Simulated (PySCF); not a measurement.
# C₄H₆ClGa: core binding energies at several levels of theory, part 2 of 4

PySCF 2.14.0. Atoms count from 0. Earlier steps stand in the parts before.

### 5 X-ray photoelectron lines: PBE0, X2C

Job settings and geometry (Å):

```
{"job": {"kind": "xps", "xc": "PBE0"}, "charge": 0, "multiplicity": 1}
Cl     1.846429    -1.394222     1.565827
C      0.761429    -0.672381     0.414899
C     -0.590632    -0.785571     0.582922
C     -1.494574    -0.057083    -0.354279
Ga    -0.183028     1.450473    -0.190648
C      1.319239     0.185114    -0.661731
H     -0.980861    -1.320164     1.454038
H     -2.519001     0.046353     0.021281
H     -1.502509    -0.452923    -1.380777
H     -0.166376     2.726383     0.707911
H      2.362855     0.468830    -0.488876
H      1.188093    -0.227165    -1.673090
```

Level: delta-SCF UKS PBE0, pcX-2 on the ionised atom, pcseg-1 elsewhere, spin-free X2C.

The program printed:

```text
ground state, core basis on atom 0 (Cl), 173 functions
  cycle   1  E = -2556.80217339  |g| = 3.98e-01
  cycle   2  E = -2556.77820329  |g| = 5.00e-01
  cycle   3  E = -2556.84399845  |g| = 7.71e-02
  cycle   4  E = -2556.84531342  |g| = 3.88e-02
  cycle   5  E = -2556.84569072  |g| = 9.47e-03
  cycle   6  E = -2556.84571256  |g| = 2.81e-03
  cycle   7  E = -2556.84571458  |g| = 8.35e-04
  cycle   8  E = -2556.84571440  |g| = 1.94e-04
  E(ground) = -2556.84918793 Eh
hole in Cl 1s of atom 0
  cycle   1  E = -2451.75483556  |g| = 5.51e+00
  cycle   2  E = -2451.76028317  |g| = 2.26e+00
  cycle   3  E = -2452.22612627  |g| = 1.17e+00
  cycle   4  E = -2452.94359996  |g| = 3.48e-01
  cycle   5  E = -2452.98363330  |g| = 2.30e-01
  cycle   6  E = -2453.00856401  |g| = 4.59e-02
  cycle   7  E = -2453.00965020  |g| = 1.58e-02
  cycle   8  E = -2453.00978188  |g| = 4.38e-03
  cycle   9  E = -2453.00979208  |g| = 1.15e-03
  cycle  10  E = -2453.00979152  |g| = 4.97e-04
  E(ion) = -2453.01325316 Eh   <S^2> = 0.7513   hole on atom = 1.000   binding energy = 2825.520 eV
hole in Cl 2p of atom 0
  cycle   1  E = -2548.80515670  |g| = 1.66e+00
  cycle   2  E = -2548.48929594  |g| = 1.42e+00
  cycle   3  E = -2549.11158965  |g| = 5.25e-01
  cycle   4  E = -2549.25855123  |g| = 1.79e-01
  cycle   5  E = -2549.27036184  |g| = 9.09e-02
  cycle   6  E = -2549.27428225  |g| = 2.77e-02
  cycle   7  E = -2549.27470818  |g| = 4.53e-03
  cycle   8  E = -2549.27471996  |g| = 1.93e-03
  cycle   9  E = -2549.27472199  |g| = 7.04e-04
  cycle  10  E = -2549.27472291  |g| = 2.13e-04
  E(ion) = -2549.27816040 Eh   <S^2> = 0.7533   hole on atom = 1.001   binding energy = 206.018 eV
  2p3/2 = 205.317 eV   2p1/2 = 206.969 eV
ground state, core basis on atom 1 (C), 162 functions
  cycle   1  E = -2556.66347641  |g| = 6.18e-02
  cycle   2  E = -2556.66328485  |g| = 3.69e-02
  cycle   3  E = -2556.66337857  |g| = 3.16e-02
  cycle   4  E = -2556.66362872  |g| = 4.36e-03
  cycle   5  E = -2556.66363134  |g| = 8.04e-04
  cycle   6  E = -2556.66363274  |g| = 1.11e-04
  E(ground) = -2556.66716556 Eh
hole in C 1s of atom 1
  cycle   1  E = -2545.36557745  |g| = 1.53e+00
  cycle   2  E = -2544.10837314  |g| = 2.20e+00
  cycle   3  E = -2545.87933382  |g| = 4.01e-01
  cycle   4  E = -2545.93591596  |g| = 2.06e-01
  cycle   5  E = -2545.95747655  |g| = 5.63e-02
  cycle   6  E = -2545.95902582  |g| = 8.18e-03
  cycle   7  E = -2545.95910184  |g| = 4.81e-03
  cycle   8  E = -2545.95913939  |g| = 3.19e-03
  cycle   9  E = -2545.95916103  |g| = 1.94e-03
  cycle  10  E = -2545.95917010  |g| = 7.74e-04
  cycle  11  E = -2545.95917173  |g| = 3.34e-04
  E(ion) = -2545.96265114 Eh   <S^2> = 0.7889   hole on atom = 1.000   binding energy = 291.285 eV
ground state, core basis on atom 2 (C), 162 functions
  cycle   1  E = -2556.66159776  |g| = 6.26e-02
  cycle   2  E = -2556.66128119  |g| = 4.38e-02
  cycle   3  E = -2556.66144216  |g| = 3.49e-02
  cycle   4  E = -2556.66175754  |g| = 3.32e-03
  cycle   5  E = -2556.66176247  |g| = 4.04e-04
  E(ground) = -2556.66531702 Eh
hole in C 1s of atom 2
  cycle   1  E = -2545.41425349  |g| = 1.53e+00
  cycle   2  E = -2544.55939508  |g| = 1.93e+00
  cycle   3  E = -2545.93764231  |g| = 3.61e-01
  cycle   4  E = -2545.98388333  |g| = 1.97e-01
  cycle   5  E = -2546.00380874  |g| = 5.54e-02
  cycle   6  E = -2546.00506240  |g| = 1.44e-02
  cycle   7  E = -2546.00518997  |g| = 5.60e-03
  cycle   8  E = -2546.00522131  |g| = 2.42e-03
  cycle   9  E = -2546.00523450  |g| = 1.23e-03
  cycle  10  E = -2546.00523756  |g| = 5.05e-04
  cycle  11  E = -2546.00523980  |g| = 1.76e-04
  E(ion) = -2546.00880009 Eh   <S^2> = 0.7781   hole on atom = 1.000   binding energy = 289.979 eV
ground state, core basis on atom 3 (C), 162 functions
  cycle   1  E = -2556.66051833  |g| = 5.93e-02
  cycle   2  E = -2556.66048682  |g| = 2.07e-02
  cycle   3  E = -2556.66049342  |g| = 1.99e-02
  cycle   4  E = -2556.66059114  |g| = 1.32e-03
  cycle   5  E = -2556.66059302  |g| = 3.56e-04
  E(ground) = -2556.66425297 Eh
hole in C 1s of atom 3
  cycle   1  E = -2545.43390548  |g| = 1.52e+00
  cycle   2  E = -2544.84372818  |g| = 1.76e+00
  cycle   3  E = -2545.96405263  |g| = 3.22e-01
  cycle   4  E = -2545.98928407  |g| = 2.23e-01
  cycle   5  E = -2546.01546747  |g| = 3.86e-02
  cycle   6  E = -2546.01614020  |g| = 1.02e-02
  cycle   7  E = -2546.01619714  |g| = 3.32e-03
  cycle   8  E = -2546.01620514  |g| = 1.77e-03
  cycle   9  E = -2546.01620810  |g| = 5.78e-04
  cycle  10  E = -2546.01620694  |g| = 1.87e-04
  E(ion) = -2546.01987694 Eh   <S^2> = 0.7647   hole on atom = 1.000   binding energy = 289.648 eV
ground state, core basis on atom 5 (C), 162 functions
  cycle   1  E = -2556.66076769  |g| = 6.11e-02
  cycle   2  E = -2556.66058884  |g| = 3.51e-02
  cycle   3  E = -2556.66063077  |g| = 3.24e-02
  cycle   4  E = -2556.66091426  |g| = 5.26e-03
  cycle   5  E = -2556.66091768  |g| = 4.98e-04
  E(ground) = -2556.66425504 Eh
hole in C 1s of atom 5
  cycle   1  E = -2545.43312171  |g| = 1.52e+00
  cycle   2  E = -2544.81682104  |g| = 1.78e+00
  cycle   3  E = -2545.95324787  |g| = 3.53e-01
  cycle   4  E = -2545.97745065  |g| = 2.69e-01
  cycle   5  E = -2546.01383139  |g| = 3.69e-02
  cycle   6  E = -2546.01446398  |g| = 8.87e-03
  cycle   7  E = -2546.01451548  |g| = 2.41e-03
  cycle   8  E = -2546.01452053  |g| = 1.32e-03
  cycle   9  E = -2546.01452285  |g| = 6.24e-04
  cycle  10  E = -2546.01452164  |g| = 2.17e-04
  E(ion) = -2546.01787260 Eh   <S^2> = 0.7644   hole on atom = 1.000   binding energy = 289.703 eV
```

It took 73 s on 1 thread of Arm Neoverse V1, shared host; peak memory 0.75 GiB.

Binding energies by hole, beside the orbital energy of the ground state; the difference holds orbital relaxation and, for a density functional, its self-interaction error:

```csv
hole,stands for,environment,ΔSCF (eV; 2p as the shell's mean),−ε (eV),⟨S²⟩
Cl1s on Cl0,Cl0,chlorine bonded to C,2825.52,2777.2,0.751
Cl2p on Cl0,Cl0,chlorine bonded to C,205.87,197.6,0.753
C1s on C1,C1,fully substituted alkene carbon bonded to Cl,291.28,280.5,0.789
C1s on C2,C2,alkene CH,289.98,279.1,0.778
C1s on C3,C3,allylic sp3 CH2 bonded to Ga,289.65,278.5,0.765
C1s on C5,C5,allylic sp3 CH2 bonded to Ga,289.70,278.5,0.764
```

With the spin-orbit splitting: Cl0 2p3/2 205.32, 2p1/2 206.97 eV. The table gives each 2p level as the mean over the whole 2p shell (two parts 2p3/2, one part 2p1/2), which differs a little from the single hole in the log.

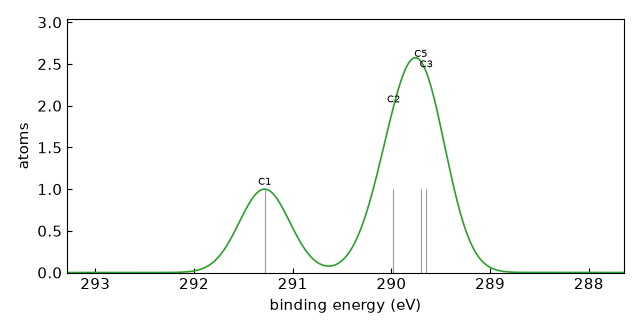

The C1s photoelectron lines, weighted by the number of atoms. Lines are broadened to a width of 0.60 eV (Gaussian).

### 6 X-ray photoelectron lines: PBE, X2C

The job, as its differences from that of step 5:

```diff
@@ -1,2 +1,2 @@
-{"job": {"kind": "xps", "xc": "PBE0"}, "charge": 0, "multiplicity": 1}
+{"job": {"kind": "xps", "xc": "PBE"}, "charge": 0, "multiplicity": 1}
 Cl     1.846429    -1.394222     1.565827
```

Level: delta-SCF UKS PBE, pcX-2 on the ionised atom, pcseg-1 elsewhere, spin-free X2C.

The program printed:

```text
ground state, core basis on atom 0 (Cl), 173 functions
  cycle   1  E = -2556.68087474  |g| = 5.64e-01
  cycle   2  E = -2556.42845595  |g| = 1.04e+00
  cycle   3  E = -2556.75837312  |g| = 1.86e-01
  cycle   4  E = -2556.76861348  |g| = 7.30e-02
  cycle   5  E = -2556.76986579  |g| = 2.56e-02
  cycle   6  E = -2556.77001221  |g| = 1.58e-02
  cycle   7  E = -2556.77007558  |g| = 2.59e-03
  cycle   8  E = -2556.77007952  |g| = 8.51e-04
  cycle   9  E = -2556.77007992  |g| = 1.38e-04
  E(ground) = -2556.77471556 Eh
hole in Cl 1s of atom 0
  cycle   1  E = -2451.72349998  |g| = 5.56e+00
  cycle   2  E = -2450.39335611  |g| = 2.81e+00
  cycle   3  E = -2436.79131699  |g| = 3.51e+00
  cycle   4  E = -2452.91747705  |g| = 3.09e-01
  cycle   5  E = -2452.89951166  |g| = 3.99e-01
  cycle   6  E = -2452.97994321  |g| = 1.28e-01
  cycle   7  E = -2452.98792661  |g| = 3.88e-02
  cycle   8  E = -2452.98870262  |g| = 1.41e-02
  cycle   9  E = -2452.98879853  |g| = 5.18e-03
  cycle  10  E = -2452.98881251  |g| = 1.60e-03
  cycle  11  E = -2452.98881399  |g| = 4.00e-04
  E(ion) = -2452.99343587 Eh   <S^2> = 0.7510   hole on atom = 1.000   binding energy = 2824.032 eV
hole in Cl 2p of atom 0
  cycle   1  E = -2548.74083520  |g| = 1.67e+00
  cycle   2  E = -2547.03009607  |g| = 1.98e+00
  cycle   3  E = -2548.43723214  |g| = 1.06e+00
  cycle   4  E = -2549.16403089  |g| = 3.03e-01
  cycle   5  E = -2549.18707502  |g| = 2.25e-01
  cycle   6  E = -2549.21002244  |g| = 8.92e-02
  cycle   7  E = -2549.21455085  |g| = 2.14e-02
  cycle   8  E = -2549.21476324  |g| = 6.94e-03
  cycle   9  E = -2549.21478962  |g| = 2.53e-03
  cycle  10  E = -2549.21479515  |g| = 4.60e-04
  E(ion) = -2549.21938501 Eh   <S^2> = 0.7519   hole on atom = 1.001   binding energy = 205.591 eV
  2p3/2 = 204.848 eV   2p1/2 = 206.519 eV
ground state, core basis on atom 1 (C), 162 functions
  cycle   1  E = -2556.58501936  |g| = 7.56e-02
  cycle   2  E = -2556.58429519  |g| = 5.84e-02
  cycle   3  E = -2556.58408460  |g| = 6.43e-02
  cycle   4  E = -2556.58515842  |g| = 1.13e-02
  cycle   5  E = -2556.58519349  |g| = 2.17e-03
  cycle   6  E = -2556.58519382  |g| = 3.46e-04
  E(ground) = -2556.58987019 Eh
hole in C 1s of atom 1
  cycle   1  E = -2545.30424309  |g| = 1.54e+00
  cycle   2  E = -2541.75288728  |g| = 2.98e+00
  cycle   3  E = -2545.50745260  |g| = 7.12e-01
  cycle   4  E = -2545.64790346  |g| = 5.84e-01
  cycle   5  E = -2545.88390539  |g| = 1.48e-01
  cycle   6  E = -2545.89191107  |g| = 9.25e-02
  cycle   7  E = -2545.89708984  |g| = 1.91e-02
  cycle   8  E = -2545.89723202  |g| = 9.65e-03
  cycle   9  E = -2545.89728358  |g| = 2.95e-03
  cycle  10  E = -2545.89728920  |g| = 7.26e-04
  cycle  11  E = -2545.89729160  |g| = 4.55e-04
  E(ion) = -2545.90190417 Eh   <S^2> = 0.7739   hole on atom = 1.000   binding energy = 290.834 eV
ground state, core basis on atom 2 (C), 162 functions
  cycle   1  E = -2556.58355668  |g| = 7.73e-02
  cycle   2  E = -2556.58234722  |g| = 7.34e-02
  cycle   3  E = -2556.58246021  |g| = 6.89e-02
  cycle   4  E = -2556.58374754  |g| = 9.54e-03
  cycle   5  E = -2556.58377342  |g| = 1.21e-03
  cycle   6  E = -2556.58377211  |g| = 2.98e-04
  E(ground) = -2556.58850061 Eh
hole in C 1s of atom 2
  cycle   1  E = -2545.35159922  |g| = 1.54e+00
  cycle   2  E = -2543.61419255  |g| = 2.42e+00
  cycle   3  E = -2545.80007822  |g| = 5.08e-01
  cycle   4  E = -2545.81607397  |g| = 4.90e-01
  cycle   5  E = -2545.93579022  |g| = 1.20e-01
  cycle   6  E = -2545.94084368  |g| = 5.53e-02
  cycle   7  E = -2545.94261826  |g| = 1.16e-02
  cycle   8  E = -2545.94268637  |g| = 3.73e-03
  cycle   9  E = -2545.94269395  |g| = 8.92e-04
  cycle  10  E = -2545.94269460  |g| = 3.91e-04
  E(ion) = -2545.94743295 Eh   <S^2> = 0.7687   hole on atom = 1.000   binding energy = 289.558 eV
ground state, core basis on atom 3 (C), 162 functions
  cycle   1  E = -2556.58271037  |g| = 7.35e-02
  cycle   2  E = -2556.58251860  |g| = 3.36e-02
  cycle   3  E = -2556.58237511  |g| = 4.09e-02
  cycle   4  E = -2556.58280476  |g| = 1.76e-03
  cycle   5  E = -2556.58280574  |g| = 9.77e-04
  cycle   6  E = -2556.58280686  |g| = 2.06e-04
  E(ground) = -2556.58765426 Eh
hole in C 1s of atom 3
  cycle   1  E = -2545.36786721  |g| = 1.53e+00
  cycle   2  E = -2543.88561039  |g| = 2.28e+00
  cycle   3  E = -2545.79987491  |g| = 5.08e-01
  cycle   4  E = -2545.78530501  |g| = 5.35e-01
  cycle   5  E = -2545.94720100  |g| = 9.10e-02
  cycle   6  E = -2545.95055821  |g| = 3.85e-02
  cycle   7  E = -2545.95141412  |g| = 1.13e-02
  cycle   8  E = -2545.95146320  |g| = 5.44e-03
  cycle   9  E = -2545.95147939  |g| = 6.88e-04
  cycle  10  E = -2545.95148135  |g| = 3.30e-04
  E(ion) = -2545.95635567 Eh   <S^2> = 0.7619   hole on atom = 1.000   binding energy = 289.292 eV
ground state, core basis on atom 5 (C), 162 functions
  cycle   1  E = -2556.58301604  |g| = 7.47e-02
  cycle   2  E = -2556.58242763  |g| = 5.26e-02
  cycle   3  E = -2556.58198057  |g| = 6.49e-02
  cycle   4  E = -2556.58312346  |g| = 1.42e-02
  cycle   5  E = -2556.58317534  |g| = 1.42e-03
  cycle   6  E = -2556.58317913  |g| = 2.37e-04
  E(ground) = -2556.58762951 Eh
hole in C 1s of atom 5
  cycle   1  E = -2545.36724211  |g| = 1.53e+00
  cycle   2  E = -2543.89276039  |g| = 2.29e+00
  cycle   3  E = -2545.78733330  |g| = 5.50e-01
  cycle   4  E = -2545.76707136  |g| = 5.85e-01
  cycle   5  E = -2545.94543748  |g| = 8.99e-02
  cycle   6  E = -2545.94902221  |g| = 3.57e-02
  cycle   7  E = -2545.94987509  |g| = 8.64e-03
  cycle   8  E = -2545.94990506  |g| = 4.60e-03
  cycle   9  E = -2545.94992116  |g| = 7.52e-04
  cycle  10  E = -2545.94991993  |g| = 3.15e-04
  E(ion) = -2545.95438332 Eh   <S^2> = 0.7617   hole on atom = 1.000   binding energy = 289.345 eV
```

Run time: 31 s. Hardware: 1 thread of Arm Neoverse V1, shared host; peak memory 0.58 GiB.

Binding energies by hole, beside the orbital energy of the ground state; the difference holds orbital relaxation and, for a density functional, its self-interaction error:

```csv
hole,stands for,environment,ΔSCF (eV; 2p as the shell's mean),−ε (eV),⟨S²⟩
Cl1s on Cl0,Cl0,chlorine bonded to C,2824.03,2748.5,0.751
Cl2p on Cl0,Cl0,chlorine bonded to C,205.40,190.3,0.752
C1s on C1,C1,fully substituted alkene carbon bonded to Cl,290.83,271.1,0.774
C1s on C2,C2,alkene CH,289.56,269.8,0.769
C1s on C3,C3,allylic sp3 CH2 bonded to Ga,289.29,269.3,0.762
C1s on C5,C5,allylic sp3 CH2 bonded to Ga,289.35,269.3,0.762
```

With the spin-orbit splitting: Cl0 2p3/2 204.85, 2p1/2 206.52 eV. The table gives each 2p level as the mean over the whole 2p shell (two parts 2p3/2, one part 2p1/2), which differs a little from the single hole in the log.

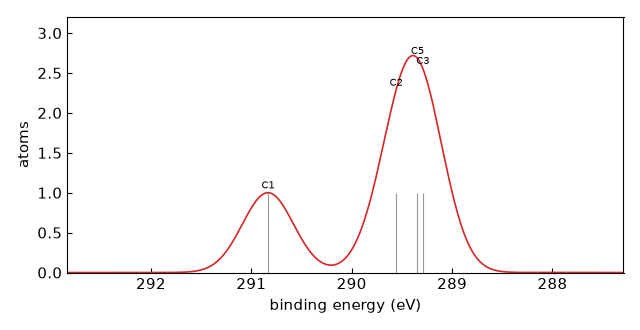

The C1s photoelectron lines, weighted by the number of atoms. Lines are broadened to a width of 0.60 eV (Gaussian).

### 7 X-ray photoelectron lines: HF, X2C

The job, as its differences from that of step 6:

```diff
@@ -1,2 +1,2 @@
-{"job": {"kind": "xps", "xc": "PBE"}, "charge": 0, "multiplicity": 1}
+{"job": {"kind": "xps", "xc": "HF"}, "charge": 0, "multiplicity": 1}
 Cl     1.846429    -1.394222     1.565827
```

Method: delta-SCF UKS HF, pcX-2 on the ionised atom, pcseg-1 elsewhere, spin-free X2C.

The program printed:

```text
ground state, core basis on atom 0 (Cl), 173 functions
  cycle   1  E = -2553.89681518  |g| = 4.68e-01
  cycle   2  E = -2553.96310437  |g| = 2.66e-01
  cycle   3  E = -2553.98035902  |g| = 7.32e-02
  cycle   4  E = -2553.98273852  |g| = 1.70e-02
  cycle   5  E = -2553.98286163  |g| = 6.56e-03
  cycle   6  E = -2553.98289221  |g| = 2.39e-03
  cycle   7  E = -2553.98289679  |g| = 7.37e-04
  cycle   8  E = -2553.98289729  |g| = 2.61e-04
  E(ground) = -2553.98289729 Eh
hole in Cl 1s of atom 0
  cycle   1  E = -2448.77297359  |g| = 5.42e+00
  cycle   2  E = -2449.86351624  |g| = 1.16e+00
  cycle   3  E = -2449.99399709  |g| = 1.33e-01
  cycle   4  E = -2449.99889842  |g| = 3.71e-02
  cycle   5  E = -2449.99957372  |g| = 8.48e-03
  cycle   6  E = -2449.99964789  |g| = 4.13e-03
  cycle   7  E = -2449.99966711  |g| = 1.54e-03
  cycle   8  E = -2449.99967150  |g| = 6.62e-04
  cycle   9  E = -2449.99967230  |g| = 2.25e-04
  E(ion) = -2449.99967230 Eh   <S^2> = 0.7529   hole on atom = 1.000   binding energy = 2829.528 eV
hole in Cl 2p of atom 0
  cycle   1  E = -2545.95491773  |g| = 1.63e+00
  cycle   2  E = -2546.35404401  |g| = 5.75e-01
  cycle   3  E = -2546.41270080  |g| = 5.07e-02
  cycle   4  E = -2546.41413518  |g| = 2.83e-02
  cycle   5  E = -2546.41461826  |g| = 8.81e-03
  cycle   6  E = -2546.41474757  |g| = 4.96e-03
  cycle   7  E = -2546.41478185  |g| = 2.01e-03
  cycle   8  E = -2546.41479067  |g| = 9.83e-04
  cycle   9  E = -2546.41479366  |g| = 6.37e-04
  cycle  10  E = -2546.41479522  |g| = 5.54e-04
  cycle  11  E = -2546.41479674  |g| = 5.14e-04
  cycle  12  E = -2546.41479972  |g| = 4.51e-04
  E(ion) = -2546.41479972 Eh   <S^2> = 0.7629   hole on atom = 1.001   binding energy = 205.938 eV
  2p3/2 = 205.375 eV   2p1/2 = 206.981 eV
ground state, core basis on atom 1 (C), 162 functions
  cycle   1  E = -2553.80519015  |g| = 3.49e-02
  cycle   2  E = -2553.80541705  |g| = 1.07e-02
  cycle   3  E = -2553.80544621  |g| = 5.58e-03
  cycle   4  E = -2553.80545530  |g| = 9.27e-04
  cycle   5  E = -2553.80545585  |g| = 4.33e-04
  E(ground) = -2553.80545585 Eh
hole in C 1s of atom 1
  cycle   1  E = -2542.49086235  |g| = 1.51e+00
  cycle   2  E = -2542.64453339  |g| = 1.12e+00
  cycle   3  E = -2543.07575138  |g| = 1.65e-01
  cycle   4  E = -2543.09018785  |g| = 4.48e-02
  cycle   5  E = -2543.09213729  |g| = 2.51e-02
  cycle   6  E = -2543.09357474  |g| = 1.83e-02
  cycle   7  E = -2543.09512329  |g| = 1.35e-02
  cycle   8  E = -2543.09600202  |g| = 1.02e-02
  cycle   9  E = -2543.09693514  |g| = 6.11e-03
  cycle  10  E = -2543.09720348  |g| = 2.45e-03
  cycle  11  E = -2543.09723554  |g| = 1.21e-03
  cycle  12  E = -2543.09724245  |g| = 6.16e-04
  cycle  13  E = -2543.09724380  |g| = 3.14e-04
  E(ion) = -2543.09724380 Eh   <S^2> = 1.0090   hole on atom = 1.000   binding energy = 291.385 eV
ground state, core basis on atom 2 (C), 162 functions
  cycle   1  E = -2553.80217645  |g| = 3.10e-02
  cycle   2  E = -2553.80231033  |g| = 1.09e-02
  cycle   3  E = -2553.80233477  |g| = 5.22e-03
  cycle   4  E = -2553.80234189  |g| = 5.51e-04
  cycle   5  E = -2553.80234207  |g| = 2.12e-04
  E(ground) = -2553.80234207 Eh
hole in C 1s of atom 2
  cycle   1  E = -2542.53990083  |g| = 1.50e+00
  cycle   2  E = -2542.79210007  |g| = 9.76e-01
  cycle   3  E = -2543.12375738  |g| = 1.36e-01
  cycle   4  E = -2543.13378816  |g| = 3.61e-02
  cycle   5  E = -2543.13522624  |g| = 2.17e-02
  cycle   6  E = -2543.13630166  |g| = 1.46e-02
  cycle   7  E = -2543.13712323  |g| = 1.03e-02
  cycle   8  E = -2543.13748617  |g| = 7.63e-03
  cycle   9  E = -2543.13793742  |g| = 4.30e-03
  cycle  10  E = -2543.13808166  |g| = 1.61e-03
  cycle  11  E = -2543.13809650  |g| = 6.79e-04
  cycle  12  E = -2543.13809823  |g| = 2.99e-04
  E(ion) = -2543.13809823 Eh   <S^2> = 0.9023   hole on atom = 1.000   binding energy = 290.189 eV
ground state, core basis on atom 3 (C), 162 functions
  cycle   1  E = -2553.80089260  |g| = 2.91e-02
  cycle   2  E = -2553.80101521  |g| = 5.91e-03
  cycle   3  E = -2553.80102544  |g| = 3.07e-03
  cycle   4  E = -2553.80102812  |g| = 5.97e-04
  cycle   5  E = -2553.80102840  |g| = 2.45e-04
  E(ground) = -2553.80102840 Eh
hole in C 1s of atom 3
  cycle   1  E = -2542.56890601  |g| = 1.50e+00
  cycle   2  E = -2542.89441464  |g| = 8.53e-01
  cycle   3  E = -2543.14310561  |g| = 1.17e-01
  cycle   4  E = -2543.14936487  |g| = 3.37e-02
  cycle   5  E = -2543.15014079  |g| = 1.72e-02
  cycle   6  E = -2543.15063474  |g| = 9.22e-03
  cycle   7  E = -2543.15085584  |g| = 3.42e-03
  cycle   8  E = -2543.15088465  |g| = 1.49e-03
  cycle   9  E = -2543.15089057  |g| = 9.08e-04
  cycle  10  E = -2543.15089338  |g| = 7.99e-04
  cycle  11  E = -2543.15089615  |g| = 7.52e-04
  cycle  12  E = -2543.15090346  |g| = 6.53e-04
  cycle  13  E = -2543.15091676  |g| = 4.44e-04
  E(ion) = -2543.15091676 Eh   <S^2> = 0.7922   hole on atom = 1.000   binding energy = 289.804 eV
ground state, core basis on atom 5 (C), 162 functions
  cycle   1  E = -2553.80097676  |g| = 3.34e-02
  cycle   2  E = -2553.80115438  |g| = 1.00e-02
  cycle   3  E = -2553.80117688  |g| = 5.07e-03
  cycle   4  E = -2553.80118440  |g| = 9.24e-04
  cycle   5  E = -2553.80118481  |g| = 3.32e-04
  E(ground) = -2553.80118481 Eh
hole in C 1s of atom 5
  cycle   1  E = -2542.56781212  |g| = 1.50e+00
  cycle   2  E = -2542.88694892  |g| = 8.59e-01
  cycle   3  E = -2543.14034844  |g| = 1.23e-01
  cycle   4  E = -2543.14715620  |g| = 3.70e-02
  cycle   5  E = -2543.14802327  |g| = 1.70e-02
  cycle   6  E = -2543.14850383  |g| = 9.27e-03
  cycle   7  E = -2543.14871491  |g| = 3.83e-03
  cycle   8  E = -2543.14874917  |g| = 1.73e-03
  cycle   9  E = -2543.14875714  |g| = 1.09e-03
  cycle  10  E = -2543.14876119  |g| = 9.74e-04
  cycle  11  E = -2543.14876556  |g| = 9.37e-04
  cycle  12  E = -2543.14877492  |g| = 8.79e-04
  cycle  13  E = -2543.14880346  |g| = 6.91e-04
  cycle  14  E = -2543.14882448  |g| = 4.90e-04
  cycle  15  E = -2543.14883184  |g| = 2.81e-04
  E(ion) = -2543.14883184 Eh   <S^2> = 0.8016   hole on atom = 1.000   binding energy = 289.865 eV
```

Run time: 55 s. Hardware: 1 thread of Arm Neoverse V1, shared host; peak memory 0.63 GiB.

The holes in one table. −ε is the ground-state orbital energy:

```csv
hole,stands for,environment,ΔSCF (eV; 2p as the shell's mean),−ε (eV),⟨S²⟩
Cl1s on Cl0,Cl0,chlorine bonded to C,2829.53,2862.9,0.753
Cl2p on Cl0,Cl0,chlorine bonded to C,205.91,218.4,0.763
C1s on C1,C1,fully substituted alkene carbon bonded to Cl,291.39 (doubtful),307.9,1.009
C1s on C2,C2,alkene CH,290.19 (doubtful),306.5,0.902
C1s on C3,C3,allylic sp3 CH2 bonded to Ga,289.80,305.6,0.792
C1s on C5,C5,allylic sp3 CH2 bonded to Ga,289.87,305.7,0.802
```

Doubtful: the ion did not converge, its hole moved, or its ⟨S²⟩ is well above 0.75.

With the spin-orbit splitting: Cl0 2p3/2 205.38, 2p1/2 206.98 eV. The table gives each 2p level as the mean over the whole 2p shell (two parts 2p3/2, one part 2p1/2), which differs a little from the single hole in the log.

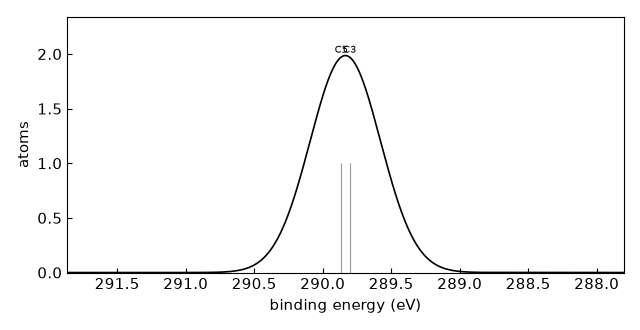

The C1s photoelectron lines, weighted by the number of atoms. Only 2 of the 4 C atoms are covered by sound results. Lines are broadened to a width of 0.60 eV (Gaussian).

(Part 2 of 4 ends here.)
